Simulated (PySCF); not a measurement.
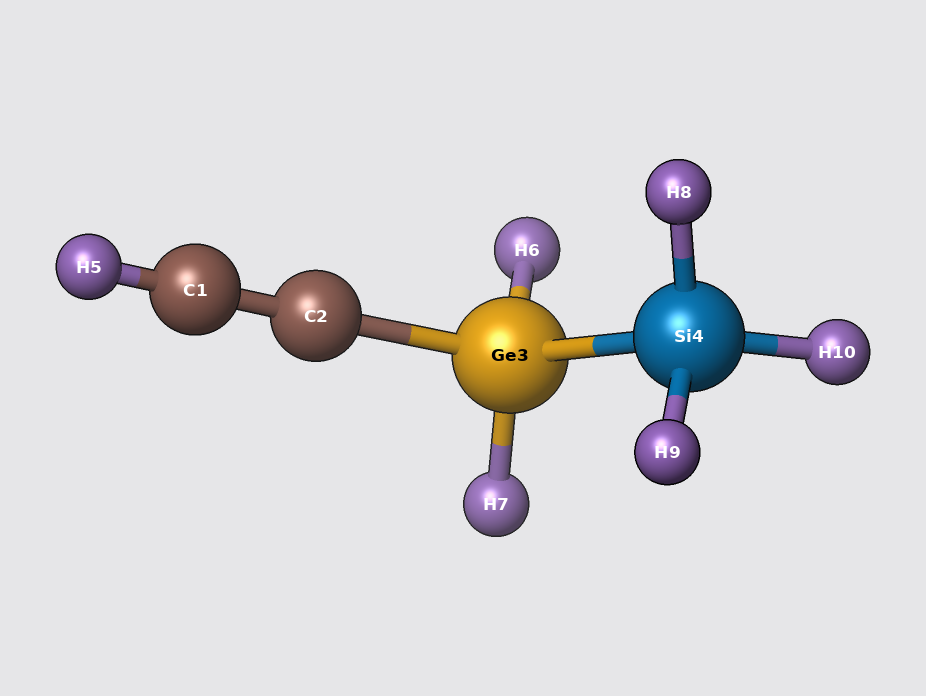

The geometry was computed by an optimisation with GFN2-xTB. No frequency run is at hand to confirm it as a minimum. Method: delta-SCF UKS SCAN, pcX-2 on the ionised atom, pcseg-1 elsewhere, spin-free X2C (PySCF 2.14.0).

Give the core-electron binding energies (to vacuum; p and d levels without spin–orbit splitting) of C1 1s, C2 1s, Si4 1s, Si4 2p.

| atom | level | binding energy (eV) |
| --- | --- | --- |
| C1 | 1s | 290.1 |
| C2 | 1s | 290.1 |
| Si4 | 1s | 1846.5 |
| Si4 | 2p | 107.0 |

The geometry is semi-empirical. Around Ge, Si such bond lengths and angles can be off by a tenth of an ångström or more and by several degrees, and values that hang on the shape move with them.

The PySCF run behind this (10 atoms in its input) took 20 s on one thread (processor not recorded).
